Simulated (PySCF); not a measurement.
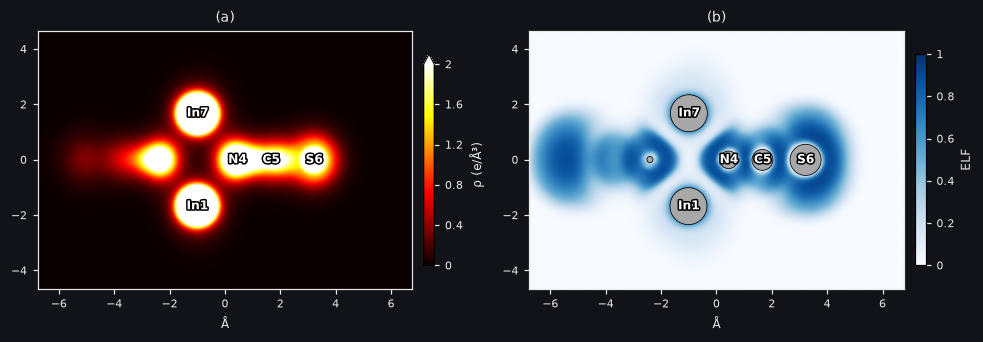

The picture shows: C2Cl4In2N2S2 ((Cl2In-mu-NCS)2). (a) electron density; (b) electron localisation function on the plane of atoms In1, N4 and C5. Grey discs cover the atomic cores in the ELF map.

Geometry: PBE0-D3(BJ)/def2-SVP; core potentials replace the inner electrons of In.

Level of theory: PySCF, PBE0/def2-SVPD, SCF density, gas phase, scalar-relativistic core potentials on the heavy atoms.

```xyz
12

In    1.6140    0.1994    0.4773
Cl    2.3102    2.2780    1.2343
Cl    2.9186   -1.6962    0.1855
N    -0.3270   -0.4186    1.3436
C    -0.6452   -0.6691    2.4954
S    -1.0526   -0.9872    3.9659
In   -1.5200   -0.4682   -0.5206
Cl   -3.2100    1.1179   -0.4911
Cl   -1.6562   -2.6578   -1.2783
N     0.3298    0.4461   -1.3003
C     0.5422    1.0190   -2.3568
S     0.8116    1.7541   -3.7040
```

Question: Read the bonding off the picture.

Answer:
- The plane passes through In, N, C and S nuclei.
- C–N (1.22 Å): ρ is about 3 e/Å³ halfway; the ELF peaks at about 0.90 between the atoms; a short, multiple covalent bond.
- C–S (1.56 Å): the density is about 1.7 e/Å³ at the midpoint; the ELF peaks at about 0.90 between the atoms: localised, covalent bonding.
- In–N (2.21 Å): ρ at the midpoint is about 0.46 e/Å³; the ELF peaks at about 0.90 in the valence shell of N, 0.7 Å from its nucleus, and drops to about 0.10 between the two atoms.
- The ELF also peaks beside S6 and S12, away from the bonds: lone-pair regions.

Cost: the TDDFT PBE0/def2-SVPD run behind this (12 atoms in its input) took 14 min (wall time) on one thread of Arm Neoverse V1, with a peak memory of 1.7 GiB. The host was shared with other jobs, which can slow a run.
